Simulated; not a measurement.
# Transmission past a defect: (4,4) C nanotube, O in place of one C, part 4 of 4

Aim: how much does this defect scatter, and at which energies?

DFT PBE, plane waves, PAW; relaxation of a wire's period (the session's first sound run).

So far. Step 3 (The wire at its relaxed period): At the computed energy nearest the Fermi level there are 2 channels a spin, and the thermal average gives 1.94 G₀. The count is the same at every computed energy within 0.15 eV, so the program's average must see a gap or band edge narrower than the energy step. Step 4 (Relaxing the junction): The largest force component on a free atom ends at 0.026 eV/Å, under the limit of 0.04. O ends nearest to C at 1.51 Å, C at 1.51 Å and C at 1.55 Å.

**5. Transmission between the leads**

This step: DFT PBE, plane waves, PAW; transmission of a junction in a wire.

The cell is now read as a scatterer between two semi-infinite leads, named by two sites one period apart. The scattering states in its self-consistent potential are matched to the leads' states at each energy. One point across is taken, as for a wire in vacuum.

The input, input.yaml:

```yaml
crystal:
  lattice:
    - [12.224, 0.0, 0.0]
    - [0.0, 12.224, 0.0]
    - [0.0, 0.0, 22.1834430509]
  atoms:
    - { symbol: C, position: [0.695731059, 0.61386169, 0.0] }
    - { symbol: C, position: [0.726466183, 0.500745303, 0.0] }
    - { symbol: C, position: [0.281065117, 0.557892715, 0.055555556] }
    - { symbol: C, position: [0.339349135, 0.65959486, 0.055555556] }
    - { symbol: C, position: [0.34040514, 0.339349135, 0.055555556] }
    - { symbol: C, position: [0.442107285, 0.281065117, 0.055555556] }
    - { symbol: C, position: [0.557892715, 0.718934883, 0.055555556] }
    - { symbol: C, position: [0.65959486, 0.660650865, 0.055555556] }
    - { symbol: C, position: [0.660650865, 0.34040514, 0.055555556] }
    - { symbol: C, position: [0.718934883, 0.442107285, 0.055555556] }
    - { symbol: C, position: [0.273533817, 0.499254697, 0.0] }
    - { symbol: C, position: [0.304268941, 0.38613831, 0.0] }
    - { symbol: C, position: [0.38613831, 0.695731059, 0.0] }
    - { symbol: C, position: [0.499254697, 0.726466183, 0.0] }
    - { symbol: C, position: [0.500745303, 0.273533817, 0.0] }
    - { symbol: C, position: [0.61386169, 0.304268941, 0.0] }
    - { symbol: C, position: [0.695731059, 0.61386169, 0.111111111] }
    - { symbol: C, position: [0.726466183, 0.500745303, 0.111111111] }
    - { symbol: C, position: [0.281065117, 0.557892715, 0.166666667] }
    - { symbol: C, position: [0.339349135, 0.65959486, 0.166666667] }
    - { symbol: C, position: [0.34040514, 0.339349135, 0.166666667] }
    - { symbol: C, position: [0.442107285, 0.281065117, 0.166666667] }
    - { symbol: C, position: [0.557892715, 0.718934883, 0.166666667] }
    - { symbol: C, position: [0.65959486, 0.660650865, 0.166666667] }
    - { symbol: C, position: [0.660650865, 0.34040514, 0.166666667] }
    - { symbol: C, position: [0.718934883, 0.442107285, 0.166666667] }
    - { symbol: C, position: [0.273533817, 0.499254697, 0.111111111] }
    - { symbol: C, position: [0.304268941, 0.38613831, 0.111111111] }
    - { symbol: C, position: [0.38613831, 0.695731059, 0.111111111] }
    - { symbol: C, position: [0.499254697, 0.726466183, 0.111111111] }
[... 108 atom lines left out ...]
    - { symbol: C, position: [0.273533817, 0.499254697, 0.888888889] }
    - { symbol: C, position: [0.304268941, 0.38613831, 0.888888889] }
    - { symbol: C, position: [0.38613831, 0.695731059, 0.888888889] }
    - { symbol: C, position: [0.499254697, 0.726466183, 0.888888889] }
    - { symbol: C, position: [0.500745303, 0.273533817, 0.888888889] }
    - { symbol: C, position: [0.61386169, 0.304268941, 0.888888889] }
kpoints:
  mp_grid: { grid: [1, 1, 4] }
scf:
  occupations: { method: fermi_dirac, width: 0.05 }
hamiltonian:
  xc: pbe
output:
  transmission:
    e_range: [-1.5, 1.5]
    de: 0.035
    kmesh: [1, 1]
    reduced_basis: true
    leads: [[128, 0]]
  dos: { projected: true, e_range: [-4, 3] }
  write_potential: true
  write_density: true
  volumetric_format: npy
  elf: true
```

Atom lines that are left out differ too.

Started as:

```sh
dft run input.yaml --threads 16 --pin off --max-ram 61440MiB --backend cuda --events-out ev --progress --plain --runs-dir out --max-vram 78GiB
```

Numbers of over 12 decimals in the logs are rounded to 6 here.

Log:

```text
[...]
GPU FFT provider: cuFFT
GPU libraries: cuBLAS 13.8.1, cuFFT 12.4.0, cuSOLVER 12.3.2
[...]
Crystal: 144 atoms, lattice volume = 3314.787 Å³
Basis set: ecut = 420 eV, 64827 PW (Γ)
Bands: 433, of which v1, the nominal top of the filled ones, is band 289 counted from 1 (288 counted from 0)
Symmetry: 1 space group operations
[...]
k-points: 3 of 4 (time reversal used)
[...]
GPU buffer pool allocated for 1215000 grid points (all kernels)
[...]
SCF iter   1: F=—  HF=-36408.894011 eV  |F-HF|=—  |Δ(HF+E_count)|=         —  Δρ=4.51e-3  dr2=6.70e-1  ethr=1.77e-3  ⟨swp⟩=8.3  Hψ=6975  notcnv=0  defer=328
[...]
SCF iter   8: F=-36408.948948 eV  HF=-36408.948948 eV  |F-HF|=4.95e-8  |Δ(HF+E_count)|=   3.59e-7  Δρ=1.07e-6  dr2=2.41e-8  ethr=1.73e-11  ⟨swp⟩=33.0  Hψ=10988  notcnv=0
SCF 1 converged in 8 iterations: F = -36408.948948 eV  dr2 = 2.41e-8
[...]
transmission: 4 of 33 steps passed
transmission: 7 of 33 steps passed
[...]
transmission: 33 of 33 steps passed
WARN: The output density's exchange-correlation potential varies sharply where the density is thin. Do not read a vacuum level from v_tot or v_xc, or from such a field of the output density. On a cell that repeats whose density bears no net charge and no dipole along the vacuum's axis use v_es (v_loc + v_h of the components); under efield.dipole_correction with no amplitude use v_es + v_field, which holds any externa [...]
SCF converged after 8 iterations
Free energy (F): -36408.948948 eV
[...]
Internal energy: -36408.899555 eV  (E = F + TS)
E sigma→0 (E₀):  -36408.924251 eV
Entropy (-TS):   -0.049393 eV (-0.343 meV/atom)
Fermi energy:    0.215387 eV
[...]
--- Band table (eV) ---
  k-point 0: bands = [... 285 lower, -0.7275, -0.4953, -0.2045, 0.0370, 0.4300, 0.5155, 1.0171, 1.0596, ... 140 higher]
  k-point 1: bands = [... 285 lower, -0.7518, -0.5355, -0.2536, 0.1267, 0.3007, 0.7798, 0.8545, 1.0980, ... 140 higher]
  k-point 2: bands = [... 285 lower, -1.0743, -0.4929, -0.1996, -0.0243, 0.5109, 0.6313, 1.0223, 1.0441, ... 140 higher]
--- Transmission ---
  basis      : 1313 plane waves across, 33 finite elements along
  points     : 1, standing for a mesh of 1 x 1
  on the GPU : 1 of these points
[...]
crystal 0  : C16, at the sites [128, 0], period 2.4648 Å, over 14.79 Å; its Hamiltonian steps by up to 18.6 meV
[...]
filled         : 11.2 meV over the level at which it is neutral
    channels       : 2.000000e0 a spin
[...]
junction   : crystal 0 to crystal 0, 0.09 to 19.80 Å
    transmission   : 1.587305e0 a spin
    conductance    : 7.5113e13 S/m² at 300 K (7.4971e13 on every other energy)
    error estimate : 0.2 % from the energy spacing and 0.0 % from band edges of the leads and from resonances (wavevectors taken as independent; lower de), 3.1 % from the steps of its leads' Hamiltonians or their offsets (lay more layers), 1.3 % from the distance to neutral
    resistance     : 3.1386e-3 Ω µm² beyond half of each lead's own
```

It took 2.1 min on 1 × NVIDIA GB200 with 16 threads of Arm Neoverse V2, shared host; peak memory 21 GiB.

This step gave:

```yaml
energy_at_zero_smearing: -36408.9243 eV
transmission_at_the_fermi_level_a_spin_zone_mean: 1.587
potential_step_in_the_lower_lead: 18.6 meV
conductance_of_the_junction: 1.449 G₀
```

Transmission, one spin against energy, zero at the Fermi level:

```
energy (eV)  transmission, one spin
    -1.5000                    1.83
    -1.2550                    1.70
    -1.0100                    1.43
    -0.7650                    1.09
    -0.4850                    1.04
    -0.2400                    1.30
     0.0050                    1.59
     0.2500                    1.71
     0.4950                    1.81
     0.7400                    1.92
     0.9850                    2.97
     1.2650                    6.00
```

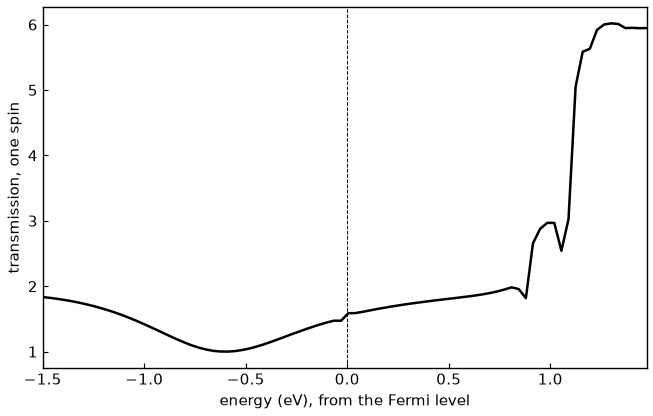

Transmission, one spin against energy.

Table of open channels of the lead, one spin by energy, zero at the Fermi level:

```
energy (eV)  open channels of the lead, one spin
    -1.5000                                    2
    -1.2550                                    2
    -1.0100                                    2
    -0.7650                                    2
    -0.4850                                    2
    -0.2400                                    2
     0.0050                                    2
     0.2500                                    2
     0.4950                                    2
     0.7400                                    2
     0.9850                                    4
     1.2650                                    8
```

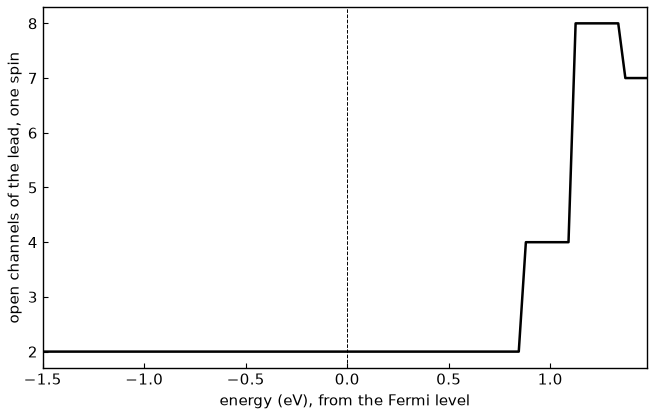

Open channels of the lead, one spin against energy.

By hand: the program gives 7.5113 × 10^13 S/m² over the cell's cross-section of 149.43 Å² = 1.494 × 10^-18 m², so one cell conducts 1.122 × 10^-4 S. Divided by G0 = 2e²/h = 7.748 × 10^-5 S this is 1.45 G0, a resistance of 8.91 kΩ.

The conductance is 1.45 G₀, with 2 channels a spin open in the lead. The lead's Hamiltonian steps by 18.6 meV, which the program lets pass, though it counts in the error estimate.

**6. The perfect wire**

This step: DFT PBE, plane waves, PAW; channels and complex bands of a perfect wire; changed: scf.mixing = {"algorithm": "anderson", "beta": 1.5, "ndim": 1, "preconditioner": "none"}, scf.max_iter = 75.

System of this step: (4,4) C nanotube. The cell holds 16 atoms: 16 C. Cell: a = 12.224 Å, b = 12.224 Å, c = 2.465 Å, α = 90.0°, β = 90.0°, γ = 90.0°. Vacuum lies along a and b. The structure's axis is c.

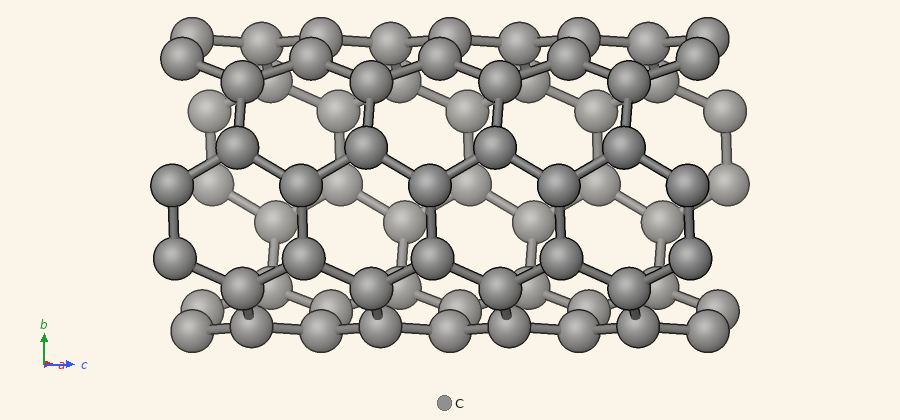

The cell of this step (carbon grey). 1×1×4 cells are drawn. Some periodic images of atoms are drawn too.

The input of the run on the perfect lead is made doubtful on purpose.

The input, input.yaml:

```yaml
crystal:
  lattice:
    - [12.224, 0.0, 0.0]
    - [0.0, 12.224, 0.0]
    - [0.0, 0.0, 2.4648270057]
  atoms:
    - { symbol: C, position: [0.695731059, 0.61386169, 0.0] }
    - { symbol: C, position: [0.726466183, 0.500745303, 0.0] }
    - { symbol: C, position: [0.281065117, 0.557892715, 0.5] }
    - { symbol: C, position: [0.339349135, 0.65959486, 0.5] }
    - { symbol: C, position: [0.34040514, 0.339349135, 0.5] }
    - { symbol: C, position: [0.442107285, 0.281065117, 0.5] }
    - { symbol: C, position: [0.557892715, 0.718934883, 0.5] }
    - { symbol: C, position: [0.65959486, 0.660650865, 0.5] }
    - { symbol: C, position: [0.660650865, 0.34040514, 0.5] }
    - { symbol: C, position: [0.718934883, 0.442107285, 0.5] }
    - { symbol: C, position: [0.273533817, 0.499254697, 0.0] }
    - { symbol: C, position: [0.304268941, 0.38613831, 0.0] }
    - { symbol: C, position: [0.38613831, 0.695731059, 0.0] }
    - { symbol: C, position: [0.499254697, 0.726466183, 0.0] }
    - { symbol: C, position: [0.500745303, 0.273533817, 0.0] }
    - { symbol: C, position: [0.61386169, 0.304268941, 0.0] }
kpoints:
  mp_grid: { grid: [1, 1, 33] }
scf:
  occupations: { method: fermi_dirac, width: 0.05 }
  mixing: { algorithm: anderson, beta: 1.5, ndim: 1, preconditioner: none }
  max_iter: 75
hamiltonian:
  xc: pbe
output:
  transmission:
    e_range: [-1.5, 1.5]
    de: 0.035
    kmesh: [1, 1]
    reduced_basis: true
    leads: [[0, 0]]
```

Log:

```text
Error: invalid value for `scf.mixing.beta`: must be finite and in (0, 1]; got 1.5
```

The job ended after 0.03 s (16 threads; peak memory 0.035 GiB).

The input was rejected at the start.

The program's message: “Error: invalid value for `scf.mixing.beta`: must be finite and in (0, 1]; got 1.5”

The change that led to it: scf.mixing.

**7. Outcome**

```json
{
 "conductance of the perfect wire": "1.94 G₀",
 "conductance, O in place of one C": "1.45 G₀"
}
```

**Reading.** Summed over the computed window, 75 % of the lead's open channels pass the defect; the conductance at 300 K is 1.45 G₀. With O in place of one C, 76 % of the conductance of that run's own lead (1.90 G₀) is left. Transport is coherent and elastic here: the atoms are frozen, so scattering by vibrations plays no part. The free region is short: held atoms still bear up to 0.4 eV/Å after a relaxation.

[Logs are printed without paths, hosts, clocks, repeated set-up lines and the standing remarks that a program may print on its own settings, such as how far it seeks lower states.]

[Hosts, paths, dates, database ids (printed as entryN), source tags and the programs' standing remarks are cut or masked in the printed files.]
